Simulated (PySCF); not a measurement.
Run report: CH$_{8}$BN$_{3}$Si$_{2}$, NMR shielding calculation

The run: NMR shielding calculation of CH$_{8}$BN$_{3}$Si$_{2}$. Method and program: GIAO revPBE/pcSseg-1 NMR shielding, non-relativistic, gas phase (PySCF 2.14.0).

The geometry comes from this level: GFN2-xTB. Figures and captions count atoms from 1; the log counts them from 0 in places.

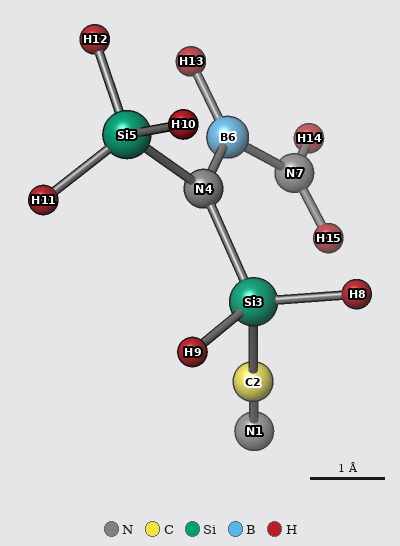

The input geometry (ball-and-stick view, seen at a tilt; atoms are numbered from 1 in the order of the input). Bond lengths as drawn: B–H 1.17 Å, B–N 1.39 to 1.44 Å, C–N 1.15 Å, C–Si 1.87 Å, H–N 1.00 to 1.01 Å, H–Si 1.46 to 1.47 Å and N–Si 1.74 to 1.75 Å.

## Input file
```
{"job": {"kind": "nmr", "xc": "revPBE", "basis": "pcSseg-1", "pop": false}, "charge": 0, "multiplicity": 1}
N      0.744006     2.828021     1.982321
C      0.058344     2.066166     1.469824
Si    -1.086814     0.851925     0.619511
N     -0.157019    -0.482528     0.011075
Si    -0.861485    -2.079314     0.162139
B      1.102864    -0.301964    -0.670086
N      1.651420     0.949784    -0.915843
H     -1.743495     1.609168    -0.455876
H     -2.016702     0.393874     1.651237
H     -2.156921    -2.060636    -0.529304
H     -1.058901    -2.353270     1.589236
H      0.033097    -3.059039    -0.439943
H      1.687668    -1.243932    -1.049856
H      2.545437     1.068697    -1.357977
H      1.254087     1.821035    -0.607977
```

The first line tells a small driver script what to run in PySCF; the rest is the geometry in Å.

Launched with:
```bash
OMP_NUM_THREADS=1 python <driver script> task.json out
```

## Output
```
coarse grid: 13568 points
cycle   1  E = -810.7188011637  dE =  5.568e-01  |g| = 7.192e-01  |ddm| = 3.592e+00
cycle   2  E = -810.3245148054  dE =  3.943e-01  |g| = 1.477e+00  |ddm| = 1.923e+00
cycle   3  E = -810.8049235095  dE = -4.804e-01  |g| = 3.884e-01  |ddm| = 1.476e+00
cycle   4  E = -810.8347740219  dE = -2.985e-02  |g| = 1.328e-01  |ddm| = 2.613e-01
cycle   5  E = -810.8384313286  dE = -3.657e-03  |g| = 4.251e-02  |ddm| = 1.240e-01
cycle   6  E = -810.8387817787  dE = -3.505e-04  |g| = 1.723e-02  |ddm| = 4.232e-02
cycle   7  E = -810.8388481324  dE = -6.635e-05  |g| = 4.680e-03  |ddm| = 1.449e-02
cycle   8  E = -810.8388536225  dE = -5.490e-06  |g| = 7.719e-04  |ddm| = 4.888e-03
final grid: 122224 points
cycle   9  E = -810.8759846143  dE = -3.666e-05  |g| = 1.093e-02  |ddm| = 3.211e-02
cycle  10  E = -810.8759248473  dE =  5.977e-05  |g| = 1.959e-02  |ddm| = 2.556e-02
cycle  11  E = -810.8760059511  dE = -8.110e-05  |g| = 4.858e-03  |ddm| = 1.691e-02
cycle  12  E = -810.8760103865  dE = -4.435e-06  |g| = 1.972e-03  |ddm| = 3.458e-03
cycle  13  E = -810.8760111934  dE = -8.069e-07  |g| = 3.959e-04  |ddm| = 1.330e-03
cycle  14  E = -810.8760112268  dE = -3.339e-08  |g| = 1.259e-04  |ddm| = 3.669e-04
cycle  15  E = -810.8760112303  dE = -3.541e-09  |g| = 2.976e-05  |ddm| = 1.143e-04
cycle  16  E = -810.8760112305  dE = -1.994e-10  |g| = 6.220e-06  |ddm| = 3.097e-05
```

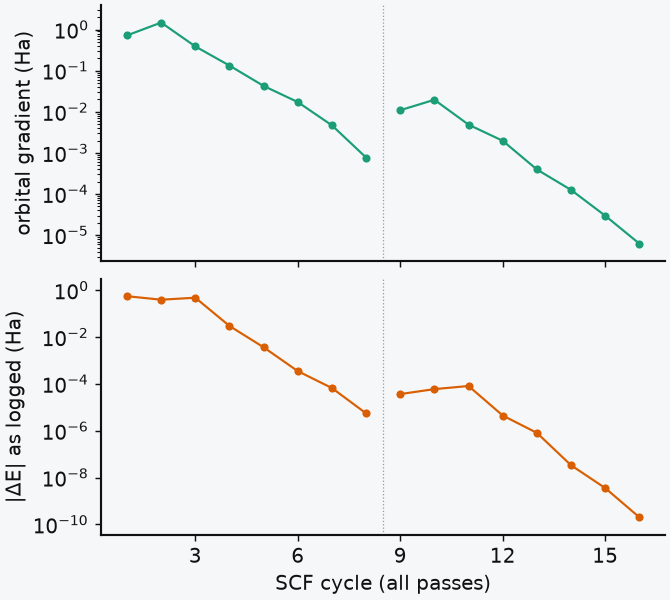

Convergence of the self-consistent field: orbital gradient and size of the energy change against the SCF cycle. The dotted line marks the change from a coarse to the final integration grid. The first 8 cycles use a coarse grid, the final grid takes over at cycle 9, and the field converges after 16 cycles in all.

```
converged SCF energy = -810.8760112305

GIAO shielding tensors (ppm)
atom      isotropic    diamagn.    paramagn.     s11        s22        s33       span
  0 N      -92.024     338.784    -430.807   -288.207   -270.096    282.231    570.438
  1 C       64.118     263.970    -199.852    -49.763    -42.438    284.557    334.320
  2 Si     411.969     881.775    -469.806    368.601    397.661    469.645    101.044
  3 N      213.847     329.238    -115.391    142.343    243.933    255.266    112.923
  4 Si     380.611     880.452    -499.841    322.192    366.716    452.926    130.734
  5 B       71.000     197.402    -126.402     42.229     69.397    101.373     59.144
  6 N      167.443     319.116    -151.673     98.390    200.492    203.447    105.057
  7 H       26.648      29.506      -2.857     23.418     24.660     31.867      8.448
  8 H       26.768      28.990      -2.222     23.101     26.128     31.073      7.972
  9 H       26.905      29.087      -2.182     23.214     25.107     32.394      9.180
 10 H       26.812      29.354      -2.542     23.134     25.356     31.947      8.813
 11 H       26.814      29.403      -2.589     23.703     25.562     31.178      7.475
 12 H       27.353      32.230      -4.877     24.552     28.513     28.993      4.441
 13 H       28.159      30.767      -2.608     23.468     25.063     35.947     12.479
 14 H       28.001      35.053      -7.052     21.611     27.431     34.960     13.350
```

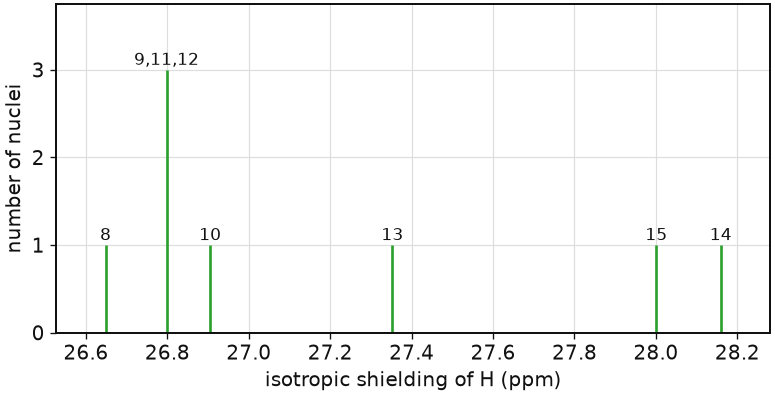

Isotropic shieldings of the hydrogen nuclei in this fixed geometry, labelled by atom number; shielding grows to the right, so chemical shift grows to the left. The least shielded is H8 (26.6 ppm), the most shielded H14 (28.2 ppm).

## Summary

| quantity | value |
| --- | --- |
| outcome | converged |
| total energy | −810.876011 hartree |
| HOMO | −6.32 eV |
| LUMO | −1.57 eV |
| dipole moment | 2.50 D |
| isotropic shielding, N | −92.0 to 213.8 ppm |
| isotropic shielding, C | 64.1 ppm |
| isotropic shielding, Si | 380.6 to 412.0 ppm |
| isotropic shielding, B | 71.0 ppm |
| isotropic shielding, H | 26.6 to 28.2 ppm |
| hardware | 1 CPU thread, shared host |
| wall time | 27 s |
| peak memory | 0.68 GiB |

Hardware used: one thread of Arm Neoverse V2. The machine was shared with other jobs.
